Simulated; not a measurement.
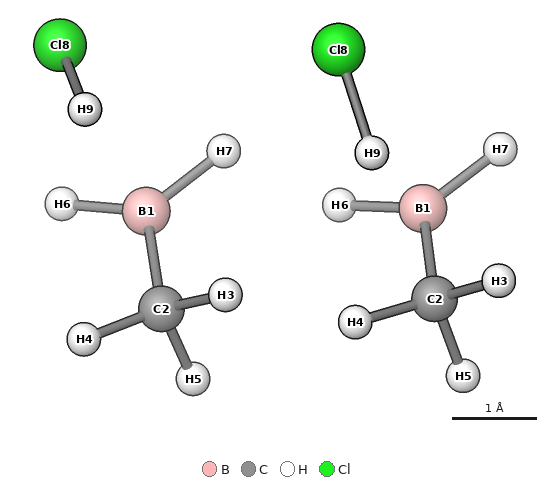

Two geometries of CH6BCl, drawn at one scale. One is the start of a relaxation, the other its converged end. A ball-and-stick model, seen from a free direction.

Level of theory: RKS B3LYP/def2-SVP. Settings: no spin polarisation; force threshold 0.03 eV/Å; at most 50 steps.

Q: Which of the two is the end point?

A: The left one is the relaxed one. The run was meant to prepare an end point of a later path (reaction) calculation, from a guessed geometry; whether the relaxed structure still is that end point isn't judged here. After 9 accepted moves (10 points after the start) the energy has fallen by 8.09 kJ/mol. The largest force component goes from 0.95 to 0.0093 eV/Å. The line search rejected the trial step at point 9 of the run, counted from 0. H9 moves most after the best rigid fit: 0.71 Å. By element the largest moves are H 0.71 Å, Cl 0.24 Å, C 0.15 Å, B 0.06 Å. Some distances before and after: Cl8–H9 1.335 → 1.291 Å, B1–C2 1.588 → 1.565 Å. Cost: 28 s on 1 thread of Arm Neoverse V2, on a shared host, peak memory 0.14 GiB.

Limits of the set-up: the start holds two separate molecules, 2.2 Å apart at their closest, whose relative position is a soft coordinate and is computed without a dispersion correction.
